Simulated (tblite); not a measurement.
# Run report: C6H9NSi, geometry relaxation

The run: geometry relaxation of C6H9NSi. Method and program: GFN2-xTB geometry optimisation, gas phase (tblite 0.8.0).

It belongs to a series of runs on one base structure; here: constitutional isomer.

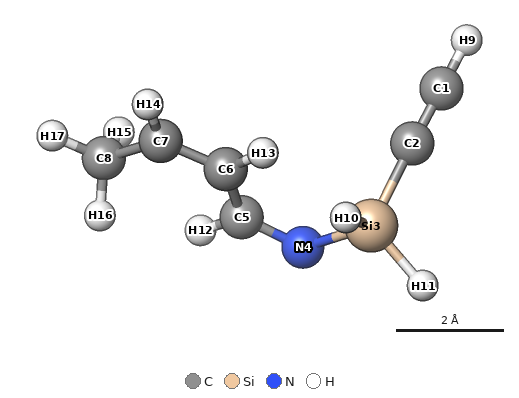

*The structure as given in the input (ball-and-stick view, seen on its broad side; atoms are numbered from 1 in the order of the input).*

Input file:
```
{"job": {"kind": "relax", "xc": "GFN2-xTB", "basis": "xTB"}, "charge": 0, "multiplicity": 1}
C      3.591400     0.857100     1.004400
C      2.945500     0.258000     0.156000
Si     2.030200    -0.651200    -1.114200
N      0.667000     0.402900    -1.654000
C     -0.410100     0.351900    -0.932200
C     -0.572900    -0.487700     0.239800
C     -1.728100    -0.462200     0.913600
C     -2.858300     0.412000     0.482200
H      4.150500     1.382300     1.750200
H      1.613800    -1.934900    -0.580400
H      2.867100    -0.883800    -2.318600
H     -1.230100     0.981700    -1.258300
H      0.178600    -1.138000     0.640200
H     -1.870800    -1.084300     1.801800
H     -2.558600     1.469800     0.681400
H     -3.056800     0.350100    -0.602100
H     -3.765200     0.188200     1.079200
```

The first line tells a small driver script what to run in tblite; the rest is the geometry in Å.

Run on 1 CPU thread, shared host.

Launched with:
```bash
OMP_NUM_THREADS=1 python <driver script> task.json out
```

The program's output:
```
step      E/eV     max force
  0    -597.44428    3.196
  1    -597.47790    6.620
  2    -597.63763    2.240
  3    -597.67864    1.644
  4    -597.71602    0.461
  5    -597.74721    0.569
  6    -597.78129    0.944
  7    -597.81336    0.517
  8    -597.83686    0.475
  9    -597.86409    0.488
 10    -597.89262    0.560
 11    -597.91230    0.409
 12    -597.92960    0.361
 13    -597.94618    0.397
 14    -597.96254    0.427
 15    -597.97660    0.268
 16    -597.98639    0.224
 17    -597.99193    0.187
 18    -597.99441    0.118
 19    -597.99546    0.085
 20    -597.99628    0.101
 21    -597.99736    0.160
 22    -597.99852    0.142
 23    -597.99937    0.077
 24    -597.99992    0.065
 25    -598.00043    0.084
 26    -598.00102    0.091
 27    -598.00163    0.078
 28    -598.00224    0.090
 29    -598.00295    0.118
 30    -598.00388    0.164
 31    -598.00497    0.145
 32    -598.00594    0.066
 33    -598.00667    0.076
 34    -598.00722    0.088
 35    -598.00771    0.085
 36    -598.00811    0.044
 37    -598.00840    0.047
 38    -598.00866    0.069
 39    -598.00897    0.082
 40    -598.00930    0.061
 41    -598.00956    0.038
 42    -598.00973    0.035
 43    -598.00986    0.042
 44    -598.01002    0.039
 45    -598.01020    0.038
 46    -598.01037    0.033
 47    -598.01051    0.032
 48    -598.01062    0.026
 49    -598.01070    0.021
 50    -598.01075    0.017
 51    -598.01079    0.021
 52    -598.01082    0.016
 53    -598.01085    0.021
 54    -598.01089    0.021
 55    -598.01092    0.018
 56    -598.01095    0.015
 57    -598.01099    0.019
 58    -598.01104    0.027
 59    -598.01110    0.025
 60    -598.01116    0.023
 61    -598.01122    0.019
 62    -598.01130    0.025
 63    -598.01140    0.039
 64    -598.01155    0.040
 65    -598.01168    0.035
 66    -598.01177    0.020
 67    -598.01183    0.016
 68    -598.01188    0.023
 69    -598.01195    0.031
 70    -598.01203    0.031
 71    -598.01211    0.027
 72    -598.01219    0.025
 73    -598.01226    0.023
 74    -598.01231    0.016
 75    -598.01235    0.016
 76    -598.01239    0.024
 77    -598.01246    0.031
 78    -598.01255    0.028
 79    -598.01262    0.024
 80    -598.01268    0.025
 81    -598.01274    0.022
 82    -598.01281    0.029
 83    -598.01290    0.026
 84    -598.01298    0.020
 85    -598.01306    0.024
 86    -598.01317    0.043
 87    -598.01334    0.055
 88    -598.01365    0.059
 89    -598.01413    0.056
 90    -598.01453    0.047
 91    -598.01513    0.088
 92    -598.01578    0.098
 93    -598.01429    0.227
 94    -598.01570    0.190
 95    -598.01639    0.060
 96    -598.01734    0.056
 97    -598.01796    0.062
 98    -598.01828    0.139
 99    -598.01919    0.079
100    -598.02101    0.074
101    -598.02228    0.094
102    -598.02327    0.145
103    -598.02410    0.068
104    -598.02480    0.099
105    -598.02556    0.062
106    -598.02606    0.047
107    -598.02631    0.136
108    -598.02668    0.064
109    -598.02728    0.068
110    -598.02818    0.131
111    -598.02871    0.083
112    -598.02936    0.071
113    -598.02979    0.078
114    -598.03022    0.076
115    -598.03071    0.068
116    -598.03113    0.049
117    -598.03121    0.099
118    -598.03155    0.051
119    -598.03169    0.033
120    -598.03190    0.044
121    -598.03219    0.055
122    -598.03260    0.037
123    -598.03297    0.040
124    -598.03326    0.041
125    -598.03347    0.038
126    -598.03368    0.038
127    -598.03386    0.028
128    -598.03397    0.056
129    -598.03409    0.025
130    -598.03419    0.021
131    -598.03431    0.024
132    -598.03435    0.016
133    -598.03443    0.016
134    -598.03448    0.016
135    -598.03453    0.018
136    -598.03460    0.022
137    -598.03469    0.029
138    -598.03487    0.033
139    -598.03517    0.035
140    -598.03529    0.056
141    -598.03555    0.039
142    -598.03570    0.033
143    -598.03593    0.038
144    -598.03606    0.034
145    -598.03637    0.037
146    -598.03651    0.018
147    -598.03657    0.014
148    -598.03660    0.010
149    -598.03662    0.012
150    -598.03664    0.018
151    -598.03668    0.019
152    -598.03678    0.024
153    -598.03687    0.025
154    -598.03708    0.024
155    -598.03733    0.030
156    -598.03770    0.049
157    -598.03175    0.370
158    -598.03805    0.063
159    -598.03830    0.055
160    -598.03672    0.264
161    -598.03917    0.043
162    -598.03968    0.037
163    -598.03655    0.276
164    -598.04029    0.033
165    -598.04063    0.031
166    -598.04038    0.134
167    -598.04129    0.031
168    -598.04152    0.037
169    -598.04185    0.071
170    -598.04227    0.113
171    -598.04253    0.032
172    -598.04292    0.052
173    -598.04317    0.039
174    -598.04340    0.046
175    -598.04372    0.039
176    -598.04388    0.033
177    -598.04401    0.031
178    -598.04412    0.027
179    -598.04421    0.035
180    -598.04428    0.025
181    -598.04436    0.029
182    -598.04440    0.029
183    -598.04446    0.032
184    -598.04454    0.030
185    -598.04461    0.027
186    -598.04472    0.025
187    -598.04489    0.033
188    -598.04511    0.030
189    -598.04535    0.029
190    -598.04559    0.041
191    -598.04579    0.031
192    -598.04597    0.047
193    -598.04616    0.065
194    -598.04638    0.050
195    -598.04663    0.062
196    -598.04679    0.048
197    -598.04682    0.117
198    -598.04708    0.040
199    -598.04719    0.032
200    -598.04736    0.031
201    -598.04752    0.027
202    -598.04773    0.027
203    -598.04785    0.016
204    -598.04788    0.035
205    -598.04793    0.019
206    -598.04795    0.009
```

Trajectory as extended XYZ (Å, eV, eV/Å), 6 of the 207 frames kept, from step=0 to step=206:
```
17
Properties=species:S:1:pos:R:3:forces:R:3 step=0 energy=-597.44428
C     3.5914    0.8571    1.0044   -0.8180  -0.7440  -1.0350
C     2.9455    0.2580    0.1560    1.7070   1.5210   2.2330
Si    2.0302   -0.6512   -1.1142   -0.5880   0.4720  -2.0110
N     0.6670    0.4029   -1.6540   -0.4650  -1.0970   1.6850
C    -0.4101    0.3519   -0.9322    2.1860  -0.3340  -0.9970
C    -0.5729   -0.4877    0.2398   -1.1480   0.3700   0.3370
C    -1.7281   -0.4622    0.9136   -0.3070  -0.0630  -0.0970
C    -2.8583    0.4120    0.4822   -0.4370   0.6350   0.5070
H     4.1505    1.3823    1.7502   -0.3470  -0.3020  -0.4540
H     1.6138   -1.9349   -0.5804    0.1150  -0.3920   0.0350
H     2.8671   -0.8838   -2.3186   -0.2580   0.1650   0.2790
H    -1.2301    0.9817   -1.2583    0.0810  -0.0480   0.0830
H     0.1786   -1.1380    0.6402    0.3340   0.1650  -0.3040
H    -1.8708   -1.0843    1.8018    0.0240   0.2810  -0.3220
H    -2.5586    1.4698    0.6814   -0.3950  -0.6330  -0.0500
H    -3.0568    0.3501   -0.6021   -0.1330  -0.1910   0.6740
H    -3.7652    0.1882    1.0792    0.4490   0.1930  -0.5620
17
Properties=species:S:1:pos:R:3:forces:R:3 step=41 energy=-598.00956
C     3.6756    0.8419    0.9773   -0.0010   0.0040   0.0080
C     3.1277    0.2324    0.0991    0.0100  -0.0220   0.0020
Si    2.2269   -0.7045   -1.2228   -0.0070  -0.0080  -0.0150
N     0.7556    0.1510   -1.4950    0.0130  -0.0060   0.0220
C    -0.3411    0.2285   -0.8795   -0.0200  -0.0200  -0.0120
C    -0.7194   -0.4963    0.3164    0.0240   0.0110   0.0000
C    -1.8887   -0.3748    0.9515    0.0120  -0.0090  -0.0080
C    -3.0291    0.4886    0.5246    0.0070  -0.0030   0.0030
H     4.1630    1.3744    1.7430    0.0140   0.0100   0.0020
H     2.1335   -2.1025   -0.7620   -0.0030   0.0380  -0.0050
H     2.9226   -0.6059   -2.5058   -0.0100  -0.0020   0.0010
H    -1.0825    0.9228   -1.2800    0.0030  -0.0090  -0.0120
H     0.0428   -1.1555    0.7099    0.0010   0.0030   0.0120
H    -2.0373   -0.9394    1.8634   -0.0260   0.0040  -0.0070
H    -2.8008    1.5380    0.7134    0.0040   0.0030   0.0090
H    -3.2252    0.3780   -0.5399   -0.0160   0.0130   0.0010
H    -3.9307    0.2352    1.0755   -0.0040  -0.0070  -0.0020
17
Properties=species:S:1:pos:R:3:forces:R:3 step=82 energy=-598.01281
C     3.7654    0.8497    0.9632    0.0000   0.0040   0.0050
C     3.1655    0.2499    0.1123    0.0010  -0.0010  -0.0070
Si    2.2336   -0.6847   -1.1912   -0.0010   0.0170   0.0160
N     0.7535    0.1467   -1.4813    0.0190   0.0020  -0.0150
C    -0.3643    0.1962   -0.9030   -0.0240   0.0000   0.0170
C    -0.7493   -0.5132    0.2998    0.0140   0.0060  -0.0040
C    -1.9151   -0.3773    0.9384    0.0030  -0.0040   0.0040
C    -3.0530    0.4959    0.5281    0.0070  -0.0010   0.0010
H     4.2960    1.3741    1.7067   -0.0150  -0.0070  -0.0180
H     2.1403   -2.0743   -0.7113    0.0030  -0.0020  -0.0040
H     2.9166   -0.5940   -2.4810    0.0120  -0.0140  -0.0080
H    -1.1155    0.8556   -1.3433    0.0080  -0.0040   0.0130
H     0.0113   -1.1697    0.7021   -0.0110   0.0060   0.0060
H    -2.0627   -0.9286    1.8586   -0.0060  -0.0060  -0.0020
H    -2.8583    1.5263    0.8284   -0.0030   0.0010   0.0150
H    -3.1994    0.4863   -0.5492    0.0020  -0.0010  -0.0060
H    -3.9715    0.1732    1.0115   -0.0090   0.0040  -0.0110
17
Properties=species:S:1:pos:R:3:forces:R:3 step=124 energy=-598.03326
C     3.9050    0.9539    0.7826   -0.0260   0.0130   0.0170
C     3.2484    0.2730    0.0425    0.0210  -0.0030  -0.0350
Si    2.2366   -0.7669   -1.1098   -0.0060  -0.0060  -0.0060
N     0.8039    0.1403   -1.3948   -0.0180  -0.0110   0.0170
C    -0.3258    0.2329   -0.8454    0.0150   0.0040  -0.0030
C    -0.7908   -0.5147    0.3048    0.0050   0.0140   0.0100
C    -1.9786   -0.3895    0.9038    0.0000  -0.0110   0.0030
C    -3.0978    0.5167    0.5314   -0.0100  -0.0280  -0.0130
H     4.4689    1.5538    1.4377    0.0270   0.0030   0.0090
H     2.1342   -2.1000   -0.4895   -0.0090   0.0020   0.0110
H     2.8468   -0.8519   -2.4367    0.0020   0.0020  -0.0010
H    -1.0187    0.9564   -1.2796   -0.0010  -0.0020   0.0080
H    -0.0666   -1.2124    0.7056   -0.0160  -0.0120  -0.0110
H    -2.1834   -1.0047    1.7726    0.0170  -0.0090   0.0080
H    -3.2947    1.2055    1.3534   -0.0010   0.0070  -0.0070
H    -2.8894    1.0884   -0.3662   -0.0180   0.0200  -0.0030
H    -4.0051   -0.0690    0.3769    0.0160   0.0170  -0.0040
17
Properties=species:S:1:pos:R:3:forces:R:3 step=165 energy=-598.04063
C     4.1493    1.0554    0.5603   -0.0050  -0.0020  -0.0060
C     3.4025    0.3382   -0.0488   -0.0060   0.0100  -0.0040
Si    2.2394   -0.7759   -0.9652    0.0050  -0.0060  -0.0060
N     0.8464    0.1967   -1.2022    0.0200   0.0130  -0.0010
C    -0.3108    0.2794   -0.7143    0.0180   0.0090   0.0120
C    -0.8771   -0.5780    0.3065   -0.0200  -0.0110  -0.0120
C    -2.0989   -0.4743    0.8370   -0.0160  -0.0070  -0.0100
C    -3.1493    0.5285    0.5113   -0.0120  -0.0100  -0.0120
H     4.8048    1.6865    1.0896    0.0040  -0.0060  -0.0050
H     2.1585   -2.0254   -0.1865    0.0000  -0.0080   0.0080
H     2.6995   -1.0439   -2.3287   -0.0020   0.0050   0.0070
H    -0.9486    1.0733   -1.1080   -0.0130  -0.0120   0.0210
H    -0.2184   -1.3656    0.6480    0.0070   0.0070   0.0010
H    -2.3967   -1.1995    1.5859    0.0130  -0.0030   0.0010
H    -3.6096    0.8898    1.4289    0.0010   0.0240   0.0200
H    -2.7628    1.3743   -0.0476    0.0070   0.0000  -0.0100
H    -3.9353    0.0524   -0.0772   -0.0010  -0.0040  -0.0040
17
Properties=species:S:1:pos:R:3:forces:R:3 step=206 energy=-598.04795
C     4.3589    1.0690    0.4387   -0.0030   0.0060  -0.0020
C     3.5214    0.3711   -0.0655   -0.0020  -0.0010   0.0030
Si    2.2481   -0.7299   -0.8382   -0.0010  -0.0030  -0.0020
N     0.8912    0.3039   -1.0053   -0.0020   0.0010   0.0050
C    -0.2957    0.3470   -0.5896    0.0010  -0.0030   0.0000
C    -0.9448   -0.6215    0.2700    0.0030   0.0020   0.0000
C    -2.1999   -0.5602    0.7238    0.0000  -0.0010   0.0010
C    -3.2120    0.4994    0.4665   -0.0070  -0.0040   0.0040
H     5.0886    1.6888    0.8765    0.0010  -0.0070  -0.0010
H     2.1783   -1.9483   -0.0091    0.0000   0.0050   0.0000
H     2.5937   -1.0652   -2.2210    0.0020   0.0000  -0.0010
H    -0.8960    1.1989   -0.9149    0.0050  -0.0010   0.0020
H    -0.3213   -1.4595    0.5532    0.0010   0.0000  -0.0030
H    -2.5542   -1.3626    1.3614    0.0040   0.0040   0.0000
H    -3.5357    0.9292    1.4149    0.0020   0.0010  -0.0070
H    -2.8365    1.2945   -0.1687   -0.0020   0.0000   0.0010
H    -4.0910    0.0574   -0.0036    0.0000   0.0000  -0.0010
```

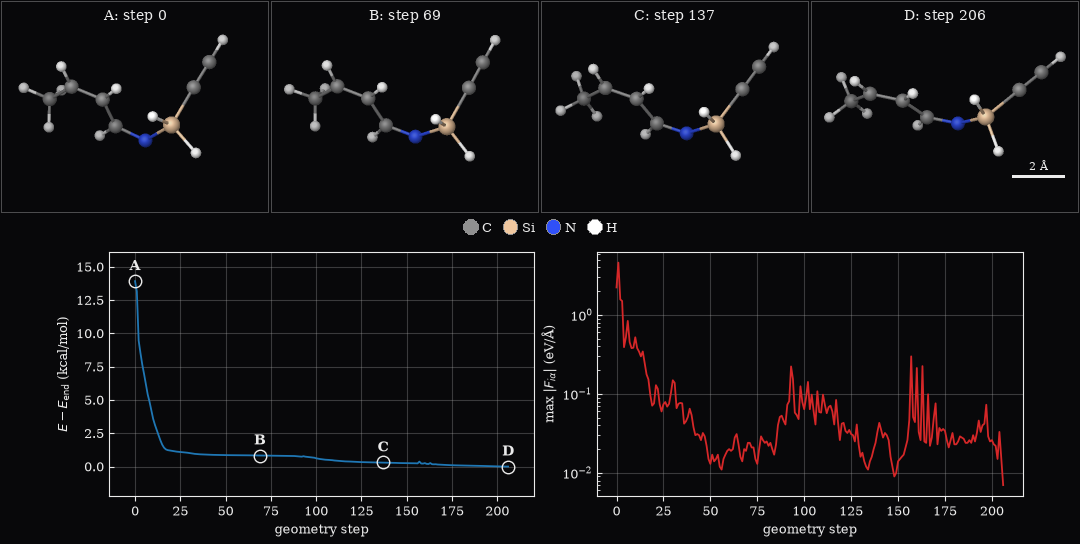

*Frames of the relaxation (ball-and-stick view, seen at a tilt) above the curves, on which the letters mark them (steps are counted from 0).*

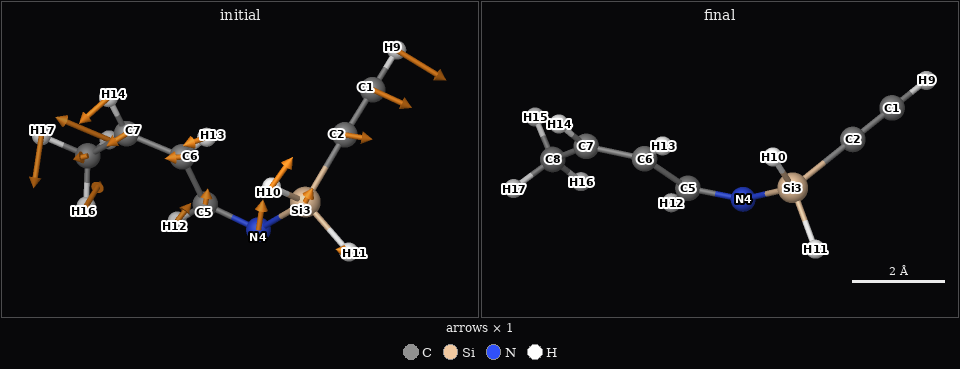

*Before (left) and after (right) the relaxation, at one scale (ball-and-stick view, seen at a tilt). The orange arrows give the displacements, at true length.*

After 206 geometry steps the energy has fallen by 13.9 kcal/mol. Largest force component: 2.2 eV/Å at the start, 0.007 eV/Å at the end. The largest move after the best rigid fit is that of H15, 1.34 Å. Largest moves by element: H 1.34 Å, C 0.96 Å, N 0.70 Å, Si 0.38 Å. Among the contacts that change: Si3–N4 1.806 → 1.714 Å, C2–Si3 1.810 → 1.852 Å, N4–C5 1.298 → 1.258 Å, C8–H15 1.117 → 1.090 Å. Among the angles that change: Si3–N4–C5 115.9° → 137.3°, C5–C6–H13 125.1° → 114.5°, N4–Si3–H10 114.2° → 121.0°. (Atoms are counted from 1 in the order of the input.)

Summary:

| quantity | value |
| --- | --- |
| outcome | converged |
| total energy | −598.0480 eV |
| wall time | 1.2 s |
| peak memory | 0.18 GiB |

Hardware: one thread of Arm Neoverse V2. The machine was shared with other jobs.
